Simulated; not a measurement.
**AuI3: single-point calculation**

- system: AuI3 (Pm-3m, 4 atoms in the cell)
- method: DFT PBE, scalar-relativistic, plane waves, PAW, spin-polarised

The structure was built on a prototype by a generator; it need not be a known phase. It belongs to a series of runs on one base structure; here: from atoms, default search. Figures and captions count atoms from 1; the log counts them from 0 in places.

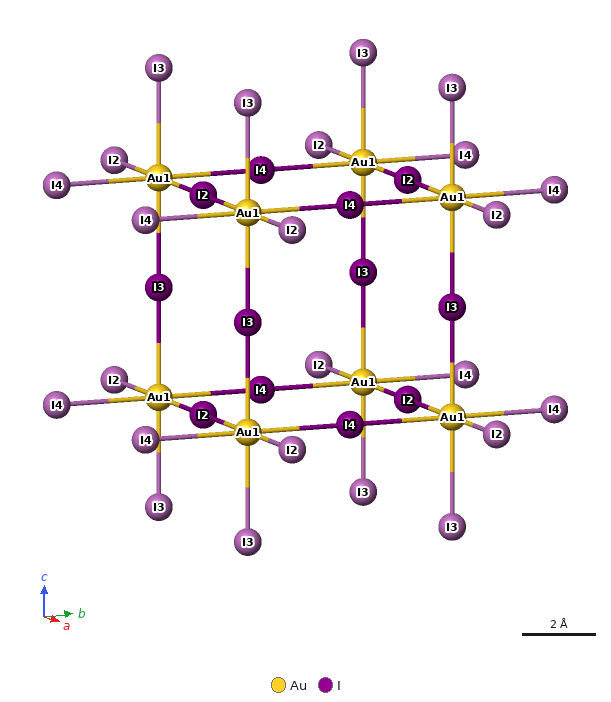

**Figure 1.** The input geometry (ball-and-stick view of the cell of the calculation, seen slightly off an axis; neighbours outside the cell are drawn fainter; atoms are numbered from 1 in the order of the input). An atom can appear more than once, as a periodic image. Near neighbours in the periodic cell (some may lie outside the picture): Au has 6 I at 3.07 Å; I has 2 Au at 3.07 Å.

Key numbers:

```json
{"quantity": "outcome", "value": "converged"}
{"quantity": "space group (tolerance 0.01 Å)", "value": "Pm-3m (221)"}
{"quantity": "electrons treated", "value": "70"}
{"quantity": "free energy", "value": "−35687.0066 eV"}
{"quantity": "Fermi energy", "value": "1.393 eV"}
{"quantity": "gap on the k-point mesh", "value": "none (metallic)"}
{"quantity": "net moment of the cell", "value": "0.00 μB"}
{"quantity": "integrated absolute moment", "value": "0.00 μB"}
{"quantity": "pressure", "value": "−3.55 GPa"}
{"quantity": "largest force (length of the vector)", "value": "under 0.001 eV/Å"}
{"quantity": "hardware", "value": "2 threads of Arm Neoverse N1, 16 GiB of memory available, shared host"}
{"quantity": "wall time", "value": "9.5 s (CPU time 18 s)"}
{"quantity": "peak memory", "value": "0.5 GiB"}
```

Warnings of the run: some starting moments were not kept; the exchange-correlation potential is rough where the density is thin. Spin–orbit coupling is left out, which matters for Au.

Input file:
```yaml
crystal:
  lattice:
    - [6.14039853, 0.0, 0.0]
    - [0.0, 6.14039853, 0.0]
    - [0.0, 0.0, 6.14039853]
  atoms:
    - { symbol: Au, position: [0.0, 0.0, 0.0], spin: 2.0 }
    - { symbol: I, position: [0.5, 0.0, 0.0] }
    - { symbol: I, position: [0.0, 0.0, 0.5] }
    - { symbol: I, position: [0.0, 0.5, 0.0] }
basis:
  ecutwfc: 420
  ecutrho_ratio: 4
kpoints:
  mp_grid: { grid: [3, 3, 3] }
hamiltonian:
  xc: pbe
scf:
  occupations: { method: gaussian, width: 0.05 }
output:
  forces: true
  stress: true
  eigenvalues: true
  populations: true
  hubbard: { sites: [{ site: 0, l: d }] }
  write_density: true
  write_potential: true
  elf: true
  volumetric_format: npy
magnetization:
  spin_polarized: true
```

Command:
```bash
dft run input.yaml --threads 2 --pin off --max-ram 3072MiB --backend cpu --events-out ev --progress --plain --runs-dir out
```

Log:
```
Engine: dft, aarch64-unknown-linux-gnu
Pseudopotentials: kind: paw
Pseudopotential: Au, paw, valence charge 19, recommended cutoff 420 eV (normal), Au.paw
Pseudopotential: I, paw, valence charge 17, recommended cutoff 420 eV (normal), I.paw
Functional definition: PBE
  parameter kappa = 0.804
  parameter beta = 0.06672455060314922
  exchange = pbe_x(kappa = kappa, mu = beta*pi^2/3)
  correlation = pbe_c(beta = beta)
Crystal: 4 atoms, lattice volume = 231.521 Å³
Basis set: ecut = 420 eV, 4553 PW (Γ), exchange–correlation on 90×90×90 points (8 copies of the dense FFT grid, shifted against one another)
Bands: 44, of which v1, the nominal top of the filled ones, is band 35 counted from 1 (34 counted from 0)
Symmetry: 48 space group operations
Space group: Pm-3m (ITA 221), of the structure as read, at distance tolerance 6.1e-5 Å
Magnetic group: BNS 221.92 (UNI 1594), of the structure as read, at distance tolerance 6.1e-5 Å
k-points: 4 of 27
Non-local potential: Au, projectors of the file, l = 0: 3, l = 1: 2, l = 2: 2, l = 3: 1
Non-local potential: I, projectors of the file, l = 0: 2, l = 1: 2, l = 2: 2, l = 3: 2
PAW form: soft (Blöchl's): semilocal exchange-correlation on the pseudo side does not see the compensation charge
PAW one-centre angular grid: Au, 590 points (default); XC on 64 Gauss nodes
PAW one-centre angular grid: I, 590 points (default); XC on 64 Gauss nodes
Initial density: superposition of atomic densities (chi_scale 0.1, normalization cell)
Starting moments: Σ|m| = 2 μB on 1 of 4 sites
Initial wavefunctions: pseudopotential atomic-orbital guess
Functional: x = pbe(κ = 0.804, μ = 0.2195149727645171), c = pbe(β = 0.06672455060314922)
SCF iter   1: F=—  HF=-35688.095025 eV  |F-HF|=—  |Δ(HF+E_count)|=         —  Δρ=4.82e-2 (↑4.82e-2 ↓1.77e-2)  dr2=8.40e0  dr2_m=1.87e0  M=0.006 μB ∫|m|=0.452 μB  β_m=0.30  ethr=3.10e-3  ⟨swp⟩=8.6  Hψ=1617  notcnv=0  defer=1
preconditioner: auto → Resta (q_TF=auto, 2.235 Å⁻¹)  ε∞=3.2  [insulator: Δε(μ)=0.140 eV  Ē_g=9.252 eV  σ=0.050 eV  W_gap=0.91  n_scr=32 (ndim 8)  ℏωp=13.8 eV  f_vac=0.353  D(μ)=0.41/eV (n_scr^D=0)  ε∞_Penn≈3.2  vacuum switching on, ρ_ref=6.2e-3 e/Å³]
spin=Collinear: Resta preconditioning applied to the charge; magnetization (m = ρ↑ − ρ↓) channel mixes plain (no charge-response kernel on spin).
SCF iter   2: F=—  HF=-35686.897201 eV  |F-HF|=—  |Δ(HF+E_count)|=    1.20e0  Δρ=2.29e-2 (↑2.27e-2 ↓2.29e-2)  dr2=4.97e-1  dr2_m=1.02e0  M=0.000 μB ∫|m|=0.306 μB  β_m=0.30  ethr=3.10e-3  ⟨swp⟩=3.2  Hψ=603  notcnv=0  defer=21
SCF iter   3: F=—  HF=-35686.918842 eV  |F-HF|=—  |Δ(HF+E_count)|=   2.16e-2  Δρ=1.75e-2 (↑1.54e-2 ↓1.75e-2)  dr2=1.73e-1  dr2_m=5.39e-1  M=0.000 μB ∫|m|=0.236 μB  β_m=0.30  ethr=7.09e-4  ⟨swp⟩=2.0  Hψ=449  notcnv=0  defer=24
SCF iter   4: F=—  HF=-35686.928334 eV  |F-HF|=—  |Δ(HF+E_count)|=   9.49e-3  Δρ=1.17e-2 (↑1.15e-2 ↓1.17e-2)  dr2=4.74e-3  dr2_m=2.85e-1  M=0.000 μB ∫|m|=0.191 μB  β_m=0.30  ethr=2.47e-4  ⟨swp⟩=3.2  Hψ=629  notcnv=0  defer=24
SCF iter   5: F=—  HF=-35686.963843 eV  |F-HF|=—  |Δ(HF+E_count)|=   3.55e-2  Δρ=8.60e-3 (↑8.60e-3 ↓8.41e-3)  dr2=1.75e-3  dr2_m=1.53e-1  M=0.000 μB ∫|m|=0.147 μB  β_m=0.30  ethr=6.77e-6  ⟨swp⟩=2.0  Hψ=407  notcnv=0  defer=24
SCF iter   6: F=—  HF=-35686.983206 eV  |F-HF|=—  |Δ(HF+E_count)|=   1.94e-2  Δρ=6.27e-3 (↑6.23e-3 ↓6.27e-3)  dr2=2.28e-4  dr2_m=8.29e-2  M=0.000 μB ∫|m|=0.114 μB  β_m=0.30  ethr=2.51e-6  ⟨swp⟩=2.0  Hψ=524  notcnv=0  defer=24
Mixer restart at iter 6: flushing history
spin-set hold released at iteration 6 (site moments contracting): the magnetisation degrees of freedom join the quasi-Newton model from the next iteration; the mixer history was flushed
SCF iter   7: F=—  HF=-35686.993642 eV  |F-HF|=—  |Δ(HF+E_count)|=   1.04e-2  Δρ=4.61e-3 (↑4.61e-3 ↓4.61e-3)  dr2=9.69e-5  dr2_m=4.50e-2  M=0.000 μB ∫|m|=0.088 μB  β_m=0.65  ethr=3.26e-7  ⟨swp⟩=2.2  Hψ=524  notcnv=0  defer=24
SCF iter   8: F=—  HF=-35687.006540 eV  |F-HF|=—  |Δ(HF+E_count)|=   1.29e-2  Δρ=2.36e-4 (↑1.44e-4 ↓2.36e-4)  dr2=9.39e-5  dr2_m=6.92e-5  M=-0.000 μB ∫|m|=0.013 μB  β_m=0.75  ethr=1.38e-7  ⟨swp⟩=3.0  Hψ=724  notcnv=0  defer=24
SCF iter   9: F=—  HF=-35687.006612 eV  |F-HF|=—  |Δ(HF+E_count)|=   7.20e-5  Δρ=1.71e-4 (↑1.71e-4 ↓7.90e-5)  dr2=2.01e-4  dr2_m=1.30e-5  M=-0.000 μB ∫|m|=0.007 μB  β_m=0.75  ethr=1.34e-7  ⟨swp⟩=2.0  Hψ=598  notcnv=0  defer=24
SCF iter  10: F=—  HF=-35687.006591 eV  |F-HF|=—  |Δ(HF+E_count)|=   2.09e-5  Δρ=7.26e-5 (↑3.89e-5 ↓7.26e-5)  dr2=1.17e-5  dr2_m=5.71e-6  M=-0.000 μB ∫|m|=0.005 μB  β_m=0.86  ethr=1.34e-7  ⟨swp⟩=2.0  Hψ=576  notcnv=0  defer=24
SCF iter  11: F=—  HF=-35687.006598 eV  |F-HF|=—  |Δ(HF+E_count)|=   6.35e-6  Δρ=1.31e-5 (↑8.71e-6 ↓1.31e-5)  dr2=2.84e-7  dr2_m=2.28e-7  M=-0.000 μB ∫|m|=0.001 μB  β_m=0.93  ethr=1.67e-8  ⟨swp⟩=2.0  Hψ=532  notcnv=0  defer=24
SCF iter  12: F=—  HF=-35687.006598 eV  |F-HF|=—  |Δ(HF+E_count)|=   4.32e-7  Δρ=1.42e-6 (↑1.25e-6 ↓1.42e-6)  dr2=4.25e-9  dr2_m=2.90e-9  M=-0.000 μB ∫|m|=0.000 μB  β_m=0.87  ethr=1.43e-10  ⟨swp⟩=20.4  Hψ=2625  notcnv=0
SCF iter  13: F=—  HF=-35687.006598 eV  |F-HF|=—  |Δ(HF+E_count)|=   4.16e-9  Δρ=2.72e-7 (↑2.72e-7 ↓1.76e-7)  dr2=1.61e-10  dr2_m=8.13e-11  M=-0.000 μB ∫|m|=0.000 μB  β_m=0.90  ethr=6.08e-12  ⟨swp⟩=7.5  Hψ=1760  notcnv=0
SCF iter  14: F=-35687.006598 eV  HF=-35687.006598 eV  |F-HF|=7.28e-12  |Δ(HF+E_count)|=  1.46e-10  Δρ=3.17e-8 (↑3.17e-8 ↓3.17e-8)  dr2=9.00e-12  dr2_m=7.48e-13  M=0.000 μB ∫|m|=0.000 μB  ethr=1.00e-12  ⟨swp⟩=6.0  Hψ=1481  notcnv=0
SCF 1 converged in 14 iterations: F = -35687.006598 eV  dr2 = 9.00e-12
  greatest PAW one-centre occupation: 1.000 electrons in one spin orbital (limit 2), on the Au atom at site 0 (counted from 0), in its partial waves of l = 0
```

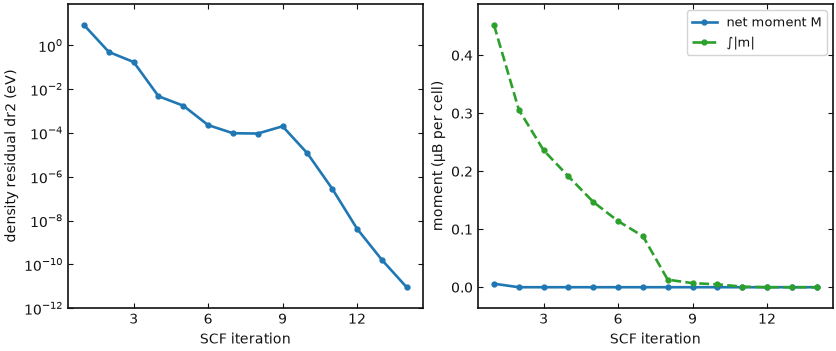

**Figure 2.** Convergence of the self-consistent field: density residual dr2 and magnetic moment against the SCF iteration. The residual comes down, with one marked jump up, by a factor of about 2, at step 9. The net moment stays at 0.0 μB per cell, and ∫|m| falls to zero.

```
WARN: the starting moments were not kept: the SCF closed with an absolute magnetisation of 1.0e-6 μB, where they sum to 2 μB in size (1 site). That is at most 0.1 of that sum. Measured as dr2_m measures the in/out step, that magnetisation stands 6.9e-14 eV from none, at or under the dr2_threshold of 1.0e-7 eV: it is no larger than a step whose dr2_m would equal this threshold. The system may hold no moment; this SCF shows only that its start led to no more than that. To try another start: raise the starting moments (crystal.atoms[].spin, magnetization.per_species, magnetization.initial_magnetization, or on a non-collinear deck that types none of these the spinor_matrix: blocks that start its atoms; where the total moment is fixed, keep their sum and leave initial_magnetization as it is; typed ones take the place of any that the run laid by itself, positive ones on a crystal's lanthanoids without a Hubbard term where scf.initial_density.shell_occupations: [] is typed) or, if the notice of its spin-set hold's release reads "site moments contracting" or "site moments show no strong build", lengthen the hold (scf.mixing.spin_hold: { on: { confirm: 4 } }). Each may lead to a state that holds a moment. A second SCF, from the converged charge density, with the starting moments and any scf.initial_density.shell_occupations laid on it anew, would have followed, and was not run: the deck does not ask for one (magnetization.retry_lost_moments is false, the default). To let it run, set magnetization.retry_lost_moments: true and run the deck again, where that key's refused combinations let it; where memory then withholds it, that run's warning says so.
WARN: The output density's exchange-correlation potential varies sharply where the density is thin. Do not read a vacuum level from v_tot or v_xc, or from such a field of the output density. On a cell that repeats whose density bears no net charge and no dipole along the vacuum's axis use v_es (v_loc + v_h of the components); under efield.dipole_correction with no amplitude use v_es + v_field, which holds any external_charges[].barrier, or the levels of the report's work_function block, which leave it out; under a non-zero efield.amplitude the vacuum is tilted and has no level; on a cell that repeats and bears such a dipole with no correction it is tilted too, and efield.dipole_correction with no amplitude gives each side of its ramp a level where efield: is served; in a cell that repeats whose density bears a net charge (total_charge, or a fill off its count) it is curved and has none; of a slab under crystal.periodic whose density bears no net charge use v_es, which has a level on each side, short of where the two are joined; of another it falls or rises all the way out and has none; of a slab beside external_charges read slab_vacuum_level instead, which it has where they leave it neutral. The grid or the basis barely resolves most such structure, and the values can differ between equally converged runs; as a rule a tighter scf.convergence.dr2_threshold does not remove it. Where the density itself ripples (under the LDA too) a higher basis.ecutwfc lessens it. The files hold the spikes' plane waves up to the density's cutoff. Files: v_tot_of_output_density and the like, and their columns of v_z.tsv (output.write_potential); v_xc_of_output_density and the like, and their columns of v_comp_z.tsv (output.write_potential_components). Measured: with its Gaussian average of σ = 0.25 Å subtracted twice, the exchange-correlation potential is over 0.1 eV at 368 of the grid points where the equally averaged density (valence and model cores) is under 1e-3 e/Å³, and 0.880 eV at the most among them, at an averaged density of 1.8e-4 e/Å³. The input density's (outcome.potential() and, of a run that writes arrays, v_tot and v_xc) is over 0.1 eV, so measured, at 368 points of its own thin density, 0.880 eV at the most. See output.write_potential in the manual, Limitations
SCF converged after 14 iterations
Magnetization: 0.0000 μB (35.0000 up, 35.0000 down)
Absolute magnetization: 0.0000 μB (∫|ρ↑−ρ↓|, with the PAW one-centre terms)
Spin contamination: 0.0000 ħ² per cell (⟨S²⟩ above its minimum at these occupations)
Per-site moments (μB) at R_I (Å): [(-1.7125734509093702e-7, 1.2664571968125), (1.2307936416776656e-7, 1.2664571968125), (1.2307936413298347e-7, 1.2664571968125), (1.2307936325056662e-7, 1.2664571968125)]
Free energy (F): -35687.006598 eV
Harris-Foulkes:  -35687.006598 eV  (|F-HF|=7.28e-12)
Internal energy: -35687.006595 eV  (E = F + TS)
E sigma→0 (E₀):  -35687.006597 eV
Entropy (-TS):   -0.000003 eV (-0.001 meV/atom)
Fermi energy:    1.392924 eV
--- Per-component energies (eV) ---
  E_band       = -1893.504090
  E_kinetic    = 1160.792865
  E_local      = -12207.323780  (includes V_loc(G=0)·N_el)
  E_nonlocal   = -200.714657
  E_hartree    = 5805.181106
  E_xc         = -605.493366
  E_vxc        = -651.583175  (∫ρ·V_xc dr)
  E_paw        = -24151.746783  (= ΣΔE_a)
  E_vpaw       = -1605.039055  (= ΣTr[D̂ρ^β])
  E_aug_tail   = 0.001374  (compensation charges beyond the density's cutoff)
  E_ewald      = -5487.703353
  E_smearing   = -0.000003  (= −TS)
  E_closure    = 0.000000  (closes the sum)
  Σ components = -35687.006598   (vs F -35687.006598, Δ=0.00e0)
--- Forces (eV/Å), atoms counted from 1 ---
  atom   1  Au    -0.00000000    -0.00000000    -0.00000000
  atom   2  I     -0.00000000    -0.00000000    -0.00000000
  atom   3  I      0.00000000     0.00000000     0.00000000
  atom   4  I      0.00000000    -0.00000000    -0.00000000
  max |Σ_I F_I| component: 3.46e-29 eV/Å
--- Stress (GPa, compression-positive) ---
       -3.547033       0.000000       0.000000
        0.000000      -3.547033       0.000000
        0.000000       0.000000      -3.547033
  P = ⅓ Tr σ = -3.5470 GPa (-35.470 kbar)
--- Band table (eV; the first three rows and the last of 8) ---
  k-point 0 ↑: bands = ["-103.4500", "-54.8786", "-54.8786", "-54.8786", "-42.8658", "-42.8656", "-42.8656", "-42.7731", "-42.7731", "-42.7731", "-42.7725", "-42.7725", "-42.7725", "-42.4931", "-42.4931", "-42.4931", "-42.4929", "-42.4929", "-42.4927", "-10.2902", "-9.8330", "-9.8330", "-1.7348", "-1.7348", "-1.7348", "-1.6749", "-1.6749", "-1.0362", "-1.0362", "-1.0362", "0.7576", "0.8417", "0.8417", "0.8417", "0.9745", "0.9745", "0.9745", "6.5344", "8.4752", "8.4752", "8.8443", "8.8443", "8.8443", "11.2625"]
  k-point 1 ↑: bands = ["-103.4500", "-54.8786", "-54.8786", "-54.8786", "-42.8658", "-42.8656", "-42.8655", "-42.7731", "-42.7730", "-42.7730", "-42.7727", "-42.7727", "-42.7725", "-42.4931", "-42.4931", "-42.4931", "-42.4929", "-42.4929", "-42.4927", "-10.1915", "-9.8878", "-9.8315", "-2.6968", "-1.8166", "-1.8166", "-1.7343", "-1.6747", "-0.9151", "-0.9151", "-0.6714", "0.3515", "0.7713", "0.8391", "0.8391", "0.9346", "0.9346", "3.0288", "7.2665", "8.3623", "8.6002", "9.0691", "9.1980", "9.1980", "9.3977"]
  k-point 2 ↑: bands = ["-103.4500", "-54.8786", "-54.8786", "-54.8786", "-42.8657", "-42.8655", "-42.8655", "-42.7730", "-42.7730", "-42.7729", "-42.7728", "-42.7727", "-42.7727", "-42.4931", "-42.4931", "-42.4931", "-42.4929", "-42.4928", "-42.4927", "-10.0953", "-9.8938", "-9.8688", "-2.7908", "-2.6309", "-1.9134", "-1.8179", "-1.8132", "-1.2683", "-0.7853", "0.3234", "0.4202", "0.5954", "0.8444", "0.8816", "1.1664", "1.5836", "3.7546", "7.8063", "7.9362", "8.1144", "8.8809", "8.9581", "9.0811", "9.3137"]
  k-point 3 ↓: bands = ["-103.4500", "-54.8786", "-54.8786", "-54.8786", "-42.8656", "-42.8655", "-42.8655", "-42.7729", "-42.7729", "-42.7729", "-42.7728", "-42.7728", "-42.7727", "-42.4931", "-42.4931", "-42.4931", "-42.4928", "-42.4928", "-42.4928", "-10.0138", "-9.8915", "-9.8915", "-2.9425", "-2.6275", "-2.6275", "-1.9134", "-1.9107", "-1.9107", "0.3282", "0.3868", "0.3868", "1.0176", "1.0176", "1.2464", "1.5450", "1.5450", "4.2431", "7.4086", "7.4086", "7.6327", "7.7074", "9.1358", "9.6138", "9.6138"]
--- Löwdin populations: 4 sites ---
  site symbol       q [e]    m [muB]
     0     Au     18.5356    -0.0000
     1      I     17.1036     0.0000
     2      I     17.1036     0.0000
     3      I     17.1036     0.0000
  spilling = 0.002195 (of n_electrons = 70.000000)
--- Occupation matrices: 1 shell (Löwdin-built; ε = 2.00e-2, provisional) ---
  Au0 d_5D: site group Oh (m-3m)
  Au0 d_5D up     Tr n = 4.7981  λ = 0.901 0.901 0.999 0.999 0.999  [2× z2 0.50 (Eg 1.00) Eg(1.00) | 3× xz 0.33 (T2g 1.00) T2g(1.00)]
  Au0 d_5D dn     Tr n = 4.7981  λ = 0.901 0.901 0.999 0.999 0.999  [2× z2 0.50 (Eg 1.00) Eg(1.00) | 3× xz 0.33 (T2g 1.00) T2g(1.00)]
  Tr n, λ and their labels are of the run-group-symmetrised matrices; stabiliser: 96 of 96 elements of G0×{1,Θ} (closed), max defect 1.1e-7 at τ = 4.2e-3
```

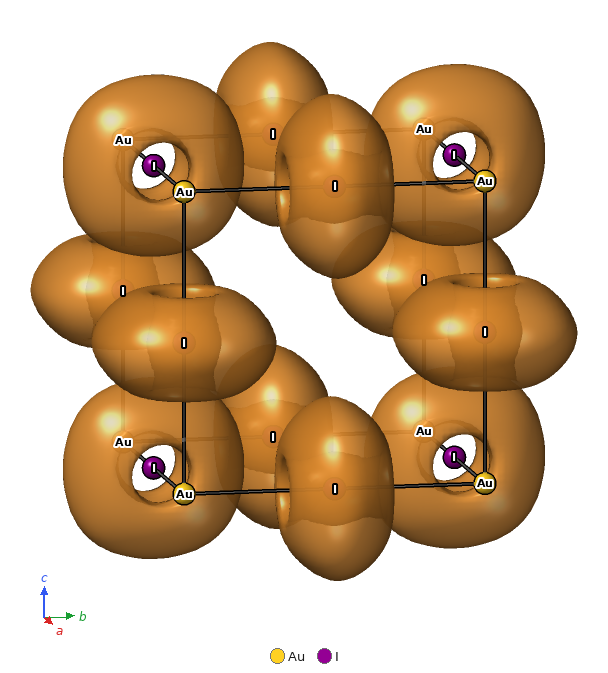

**Figure 3.** Isosurface of the electron localisation function at 0.6 (orange), seen slightly off an axis. Only the valence region is drawn (cores and ρ < 0.01 e/Å³ removed). Sticks mark near contacts. The outline is the cell set on symmetry axes. Values along the shortest contacts: Au–I (3.07 Å): the ELF peaks at about 0.55 in the valence shell of I, 0.9 Å from its nucleus, and drops to about 0.25 between the two atoms. In a PAW calculation such maps are meaningful between the atoms, not at the nuclei.

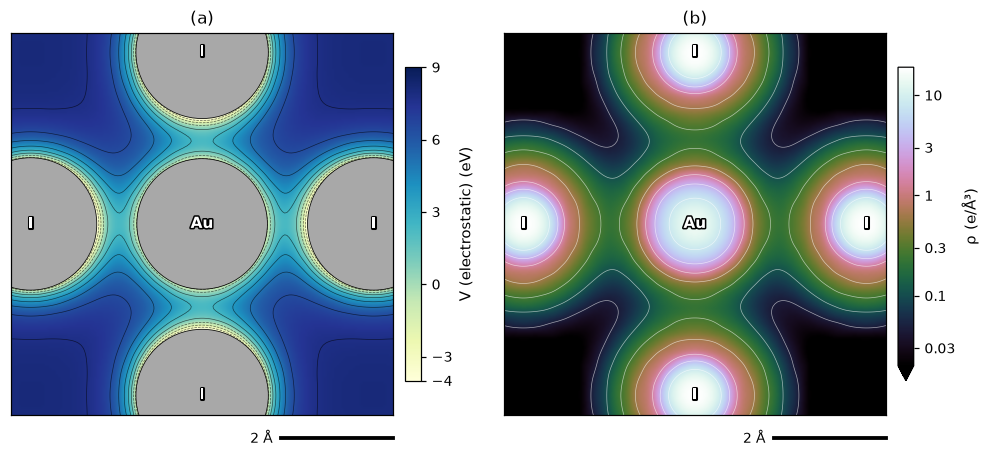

**Figure 4.** (a) electrostatic potential energy of an electron; (b) valence pseudo-density on the (010) plane of the conventional cell. Grey discs, where drawn, cover atomic cores. Atoms in the plane: Au and I. Au–I (3.07 Å): ρ at the midpoint is about 0.22 e/Å³. Away from the nuclei the density in this plane falls to 0.003 e/Å³ at its lowest. Outside the cores the potential energy rises away from the atoms and is highest about 3.1 Å from the nearest atoms; outside the discs it spans about 12 eV, and its zero is arbitrary.
